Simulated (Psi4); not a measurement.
# AlH3 (SMILES [AlH3]) at B2PLYP/def2-TZVPPD (density fitting for correlation)

What is the vertical singlet–triplet gap of AlH3 at B2PLYP/def2-TZVPPD (density fitting for correlation)? 

Program for the calculation: Psi4 1.11.

2 further runs of the same task are left out: 2 set aside as unsound or not needed.

## (1) The structure to begin with

AlH3 has 4 atoms, charge 0, and is taken as a singlet. As SMILES, `[AlH3]`. Geometry: relaxed at PBE0-D4/def2-TZVP.

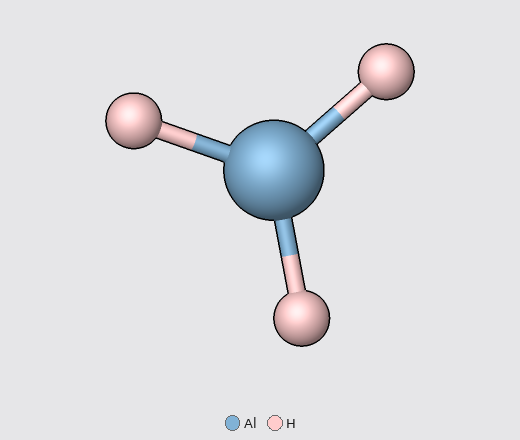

Viewed from a chosen angle; aluminium light blue, hydrogen pink.

## (2) A single-point energy at B2PLYP/def2-TZVPPD (density fitting for correlation)

Input file alh3.xyz:

```xyz
4
AlH3
Al     0.013700    -0.014800    -0.005100
H      0.633200     0.670900     1.283600
H     -1.340800    -0.832000     0.105100
H      0.749400     0.115700    -1.403900
```

Input file calc.py:

```python
import psi4

psi4.set_memory(2200000000)
psi4.set_num_threads(1)
psi4.set_output_file('run.log', False)

with open('alh3.xyz') as f:
    atoms = ''.join(f.readlines()[2:])
geom = psi4.geometry('0 1\n' + atoms + 'symmetry c1\nno_reorient\nno_com')

options = {'basis': 'def2-TZVPPD', 'puream': True, 'e_convergence': 1e-09, 'd_convergence': 1e-08, 'scf_type': 'pk', 'dft_radial_points': 99, 'dft_spherical_points': 590, 'num_frozen_docc': 5}
psi4.set_options(options)

result, w = psi4.energy("b2plyp", return_wfn=True)
print(f'total energy {result:.8f} hartree = {result * 27.211386:.5f} eV')
for k, v in sorted(psi4.core.scalar_variables().items()):
    print(f'{k:45s} {v:18.10f}')
```

Command:

```
$ python calc.py
```

run.log, cut to the lines that bear on the results:

```text
[...]
  Running in c1 symmetry.
[...]
  Nuclear repulsion =   13.592190814956911
[...]
  Multiplicity = 1
[...]
  Nalpha       = 8
  Nbeta        = 8
[...]
    Number of basis functions: 99
[...]
   @RKS iter   1:  -244.03909885309133   -5.10020e-01   1.83470e-03 ADIIS/DIIS
[...]
   @RKS iter   7:  -244.04920370849513   -1.21929e-11   7.43581e-09 DIIS
[...]
    Orbital Energies [Eh]
    ---------------------
    Doubly Occupied:
       1A    -57.050400     2A     -4.447314     3A     -2.905467
       4A     -2.899033     5A     -2.899033     6A     -0.484340
       7A     -0.358949     8A     -0.358937
[...]
  @RKS Final Energy:  -244.04920370849513
   => Energetics <=
    Nuclear Repulsion Energy =             13.5921908149569113
    One-Electron Energy =                -365.7302539068767260
    Two-Electron Energy =                 117.5159649637010659
    DFT Exchange-Correlation Energy =      -9.4271055802763524
    Empirical Dispersion Energy =           0.0000000000000000
    VV10 Nonlocal Energy =                  0.0000000000000000
    Total Energy =                       -244.0492037084951278
[...]
 Multipole Moments:
 ------------------------------------------------------------------------------------
     Multipole            Electronic (a.u.)      Nuclear  (a.u.)        Total (a.u.)
 ------------------------------------------------------------------------------------
 L = 1.  Multiply by 2.5417464519 to convert [e a0] to [Debye]
 Dipole X            :         -0.4160061            0.4155508           -0.0004553
 Dipole Y            :          0.4500109           -0.4493769            0.0006340
 Dipole Z            :          0.1539649           -0.1540127           -0.0000478
 Magnitude           :                                                    0.0007820
[...]
```

The script printed:

```text
total energy -244.08050427 hartree = -6641.76882 eV
B2PLYP DOUBLE-HYBRID CORRECTION ENERGY             -0.0313005640
B2PLYP TOTAL ENERGY                              -244.0805042725
CURRENT ENERGY                                   -244.0805042725
CURRENT REFERENCE ENERGY                         -244.0492037085
DD SOLVATION ENERGY                                 0.0000000000
DFT FUNCTIONAL TOTAL ENERGY                      -244.0492037085
DFT TOTAL ENERGY                                 -244.0805042725
DFT VV10 ENERGY                                     0.0000000000
DFT XC ENERGY                                      -9.4271055803
DOUBLE-HYBRID CORRECTION ENERGY                    -0.0313005640
GRID ELECTRONS ALPHA                                8.0000000073
GRID ELECTRONS BETA                                 8.0000000073
GRID ELECTRONS TOTAL                               16.0000000145
NUCLEAR REPULSION ENERGY                           13.5921908150
ONE-ELECTRON ENERGY                              -365.7302539069
PCM POLARIZATION ENERGY                             0.0000000000
PE ENERGY                                           0.0000000000
SCF ITERATION ENERGY                             -244.0492037085
SCF ITERATIONS                                      7.0000000000
SCF TOTAL ENERGY                                 -244.0492037085
TWO-ELECTRON ENERGY                               117.5159649637
XC GRID RADIAL POINTS                              99.0000000000
XC GRID SPHERICAL POINTS                          590.0000000000
XC GRID TOTAL POINTS                           226475.0000000000
```

Wall time 11 s (1 thread of Intel Xeon Platinum 8259CL at 2.50GHz (Skylake/Cascade Lake), shared host); peak memory 0.98 GiB.

## (3) The triplet, same level

Input file job.dat:

```
memory 2200 mb

molecule {
  0 3
  Al     0.013700    -0.014800    -0.005100
  H      0.633200     0.670900     1.283600
  H     -1.340800    -0.832000     0.105100
  H      0.749400     0.115700    -1.403900
  symmetry c1
}

set {
  basis def2-TZVPPD
  reference uks
  puream true
  e_convergence 1e-09
  d_convergence 1e-08
  scf_type pk
  dft_radial_points 99
  dft_spherical_points 590
  num_frozen_docc 5
  maxiter 100
}

e_tot, wfn = energy('b2plyp', return_wfn=True)
```

Command:

```
$ psi4 -i job.dat -o job.out -n 1
```

job.out, cut to the lines that bear on the results:

```text
[...]
  Running in c1 symmetry.
[...]
  Nuclear repulsion =   13.592190814956911
[...]
  Multiplicity = 3
[...]
  Nalpha       = 9
  Nbeta        = 7
[...]
    Number of basis functions: 99
[...]
   @UKS iter   1:  -243.83732909379640   -3.08250e-01   2.07896e-03 DIIS/ADIIS
[...]
   @UKS iter  18:  -243.85976406802783    1.55751e-11   8.48048e-09 DIIS
[...]
   @S^2 Observed:                2.008500730E+00
[...]
    Orbital Energies [Eh]
    ---------------------
    Alpha Occupied:
       1A    -57.058456     2A     -4.457238     3A     -2.915444
       4A     -2.915432     5A     -2.907848     6A     -0.593523
       7A     -0.452799     8A     -0.386649     9A     -0.173382
    Alpha Virtual:
      10A      0.016888    11A      0.022774    12A      0.044156
      13A      0.059341    14A      0.072001    15A      0.079557
      16A      0.091248    17A      0.111751    18A      0.134308
      19A      0.169212    20A      0.176941    21A      0.183700
      22A      0.202942    23A      0.223276    24A      0.235493
      25A      0.244956    26A      0.280197    27A      0.289696
[...]
  @UKS Final Energy:  -243.85976406802783
   => Energetics <=
    Nuclear Repulsion Energy =             13.5921908149569113
    One-Electron Energy =                -365.2972378997391729
    Two-Electron Energy =                 117.2260981050102799
    DFT Exchange-Correlation Energy =      -9.3808150882558525
    Empirical Dispersion Energy =           0.0000000000000000
    VV10 Nonlocal Energy =                  0.0000000000000000
    Total Energy =                       -243.8597640680278289
[...]
 Multipole Moments:
 ------------------------------------------------------------------------------------
     Multipole            Electronic (a.u.)      Nuclear  (a.u.)        Total (a.u.)
 ------------------------------------------------------------------------------------
 L = 1.  Multiply by 2.5417464519 to convert [e a0] to [Debye]
 Dipole X            :          0.3050528            0.0006119            0.3056647
 Dipole Y            :          0.0541901           -0.0008742            0.0533160
 Dipole Z            :         -0.5800551            0.0000874           -0.5799677
 Magnitude           :                                                    0.6577508
[...]
```

It took 29 s on 1 thread of Intel Xeon Platinum 8259CL at 2.50GHz (Skylake/Cascade Lake), shared host; peak memory 0.99 GiB.

## (4) Results

Level: B2PLYP/def2-TZVPPD (density fitting for correlation), 5 core orbitals frozen.

| quantity | value |
| --- | --- |
| singlet: total energy | -244.08050 Eh |
| singlet: HOMO energy (SCF part's orbitals) | -9.77 eV |
| singlet: LUMO energy (SCF part's orbitals) | -0.76 eV |
| singlet: HOMO–LUMO gap (SCF part's orbitals) | 9.01 eV |
| triplet: total energy | -243.89099 Eh |
| triplet: HOMO energy (SCF part's orbitals) (highest over α and β) | -4.72 eV |
| triplet: ⟨S²⟩ | 2.009 |
| vertical energy of the triplet above the singlet | 5.157 eV |

What this shows: At this shape the triplet lies 5.16 eV (498 kJ/mol) above the singlet.
